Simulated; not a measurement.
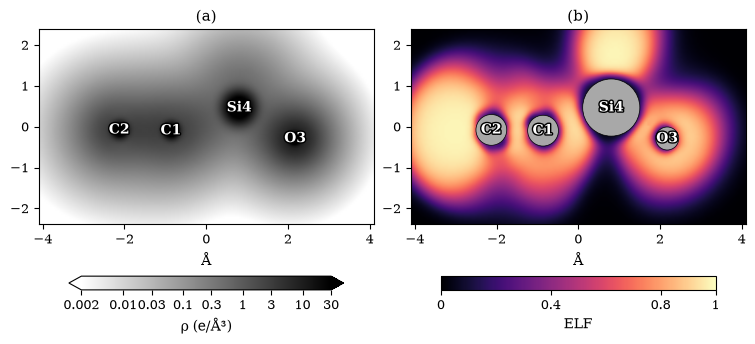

The picture shows: C$_{2}$OSi (SMILES [C]#C[Si-]=O) (charge −1, doublet). (a) electron density; (b) ELF on the molecular plane. Grey discs cover the atomic cores in the ELF map.

Geometry: PBE0-D3(BJ)/def2-SVPD.

Theory: isolated molecule in a Gaussian basis; Kohn-Sham density functional theory, functional PBE0.

Question: Describe what can be read from this map.

Answer:
- Atoms in the plane: C, O and Si.
- C–C (1.27 Å): the density is about 2.7 e/Å³ at the midpoint; the ELF peaks at about 0.90 between the atoms: a multiple bond.
- Si–O (1.57 Å): ρ at the midpoint is about 1.4 e/Å³; the ELF peaks at about 0.85 between the atoms, as expected for a short, strongly polar bond.
- C–Si (1.76 Å): ρ is about 1 e/Å³ halfway; the ELF peaks at about 0.90 between the atoms, as expected for a covalent bond.
- The ELF also peaks beside O3, C2 and Si4, away from the bonds: non-bonding electrons, paired or unpaired.

The run behind this (4 atoms in its input) took 8.4 s of wall time on one thread of Arm Neoverse V1. Launch command: `dft run input.yaml --threads 1 --pin off --max-ram 2610MiB --events-out events.jsonl --progress --plain --runs-dir runs`. The host was shared, so the time is rough. The program was a development build.
